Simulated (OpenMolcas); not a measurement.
# Multiconfigurational calculation for Tm²⁺ complex

System: Tm²⁺ with 8 ligands (F; cube, 2.55 Å), neutralised by 8 outer point charges of +0.75 e, whose field is part of the energies.
Method: state-averaged SS-CASPT2, IPEA shift 0.25, imaginary shift 0.1 hartree, closed shells 5s 5p of the metal and the valence shells of the ligands correlated, active space 13 electrons in the shell 4f, basis ANO-RCC-VDZP on the metal and ANO-RCC-VDZP on the ligands, DKH2 scalar Hamiltonian, spin-orbit coupling by RASSI with atomic mean-field integrals (OpenMolcas).

### Input file
```
&GATEWAY
Coord
9

Tm 0.0 0.0 0.0
F 1.472243 1.472243 1.472243
F 1.472243 1.472243 -1.472243
F 1.472243 -1.472243 1.472243
F 1.472243 -1.472243 -1.472243
F -1.472243 1.472243 1.472243
F -1.472243 1.472243 -1.472243
F -1.472243 -1.472243 1.472243
F -1.472243 -1.472243 -1.472243
Basis=Tm.ANO-RCC-VDZP,F.ANO-RCC-VDZP
Group=XYZ
NoMove
AngMom=0.0 0.0 0.0
AMFI
RICD
XField
4 Angstrom 0
3.088824 3.088824 3.088824 0.750000
3.088824 3.088824 -3.088824 0.750000
3.088824 -3.088824 3.088824 0.750000
3.088824 -3.088824 -3.088824 0.750000
&SEWARD
&RASSCF
FileOrb=start.orb
Symmetry=2
Spin=2
nActEl=13 0 0
Inactive=35 32
Ras2=0 7
CIRoot=7 7 1
SDav=7
CIMx=300
Iter=150 100
PrWF=0.3
OrbListing=Nothing
MaxOrb=0
LevShft=1.0
>>> COPY $Project.JobIph JOB001
&RASSI
NrOfJobIphs=1 7
1 2 3 4 5 6 7
IphNames
JOB001
EJob
SpinOrbit
DIPRint=1.0
SOCoupling=1000.0
Subsets=2
Property=9
'ANGMOM' 1 'ANGMOM' 2 'ANGMOM' 3 'MLTPL  1' 1 'MLTPL  1' 2 'MLTPL  1' 3
'AMFI' 1 'AMFI' 2 'AMFI' 3
SOProperty=3
'ANGMOM' 1 'ANGMOM' 2 'ANGMOM' 3
>>> COPY JOB001 $Project.JobIph
&CASPT2
Multistate=7 1 2 3 4 5 6 7
NoMult
Frozen=18 13
IPEA=0.25
Imaginary=0.1
MaxIter=60
WThr=0.0 0.3 0.05
PrWF=0.5
NoMix
```

The file start.orb holds starting orbitals from an earlier step. A driver script formed the levels outside the program, from RASSI's spin-orbit matrix and the CASPT2 energies (for multi-state variants, the effective Hamiltonian), averaged over the components of each term or state. The log and the time are those of the CASPT2 step.

Hardware: 1 thread of Arm Neoverse V2, 24 GiB of memory available, shared host.

Command:
```bash
OMP_NUM_THREADS=1 MOLCAS_MEM=2457 MOLCAS_PROJECT=a pymolcas a.inp > a.log  # once for each step of the input, in one work folder
```

### The program's output (extracts)
```
--- CASPT2 ---
Orbital specifications:
      -----------------------

      Symmetry species                           1   2
                                                ag  au
      Frozen orbitals                           18  13
      Inactive orbitals                         17  19
      Active orbitals                            0   7
      Secondary orbitals                        57  49
      Deleted orbitals                           0   0
      Number of basis functions                 92  88
Type of calculation                        SS-CASPT2
      Fock operator                              state-specific
      IPEA shift                                 0.25
      Real shift                                 0.00
      Imaginary shift                            0.10
      The input orbitals will be transformed to quasi-canonical
Reference energy:      -14353.2504163401
      E2 (Non-variational):      -2.7944548581
      Shift correction:          -0.0017809066
      E2 (Variational):          -2.7962357648
      Total energy:          -14356.0466521048
      Residual norm:              0.0000000746
      Reference weight:           0.61613
      Contributions to the CASPT2 correlation energy
      Active & Virtual Only:         -0.5651289206
      One Inactive Excited:          -0.3267893897
      Two Inactive Excited:          -1.9025365478
Reference energy:      -14353.2489309778
      E2 (Non-variational):      -2.7944475256
      Shift correction:          -0.0017831088
      E2 (Variational):          -2.7962306345
      Total energy:          -14356.0451616123
      Residual norm:              0.0000001214
      Reference weight:           0.61606
      Contributions to the CASPT2 correlation energy
      Active & Virtual Only:         -0.5650300925
      One Inactive Excited:          -0.3269969312
      Two Inactive Excited:          -1.9024205019
::    CASPT2 Root  1     Total energy: -14356.04665210
::    CASPT2 Root  2     Total energy: -14356.04516161
::    CASPT2 Root  3     Total energy: -14356.04513541
::    CASPT2 Root  4     Total energy: -14356.04515258
::    CASPT2 Root  5     Total energy: -14356.04485865
::    CASPT2 Root  6     Total energy: -14356.04484448
::    CASPT2 Root  7     Total energy: -14356.04488705
```

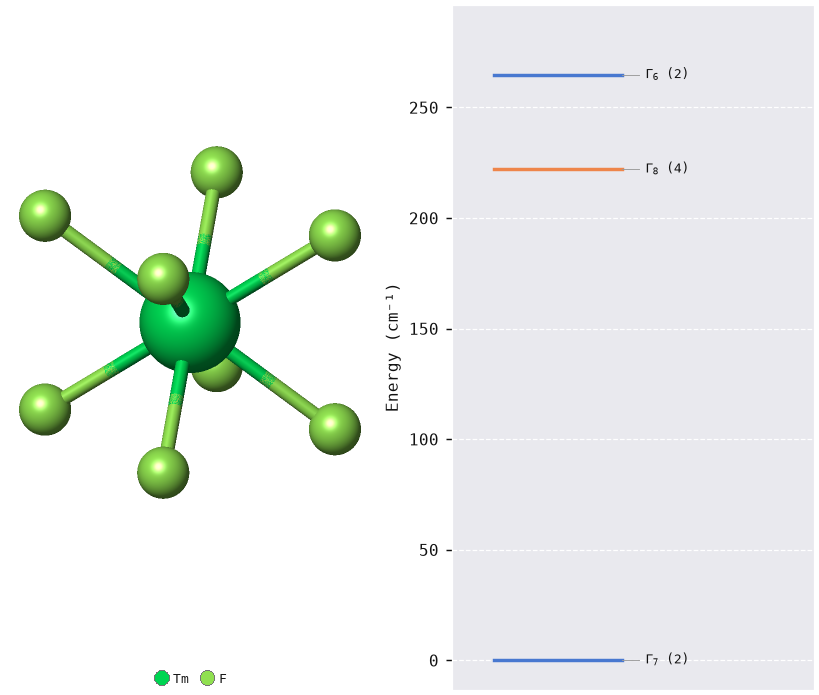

**Figure 1.** Tm²⁺ (4f¹³) with 8 ligands, F⁻, at 2.55 Å (arrangement: cube, Oh), neutralised by outer point charges of +0.75 e, and its levels. Labels give the representation in O, Td, D4 or D3 as the site allows (double group for half-integer spin) where it could be assigned and, in brackets, the degeneracy; spin-free states, where drawn, share the zero of the spin-orbit levels. The ground level is Γ₇, a Kramers doublet, 100 % from states of spin multiplicity 2. Its principal g values are 3.45, 3.45 and 3.45, isotropic. The next level lies at 222 cm⁻¹ (Γ₈). The lowest J multiplet spreads over 265 cm⁻¹.

### Summary

```tsv
quantity	value
outcome	converged
energy of the lowest spin-free term	−14356.04665 hartree
energy of the lowest spin-orbit level	−14356.06329 hartree
CASPT2 correlation energy	−2.7962 hartree
largest spread among components of a term	9.3 cm⁻¹
lowest reference weight	0.616
wall time	48 s
peak memory	0.59 GiB
```

### Remarks

Caveats: distances are set from ionic radii, not optimised.
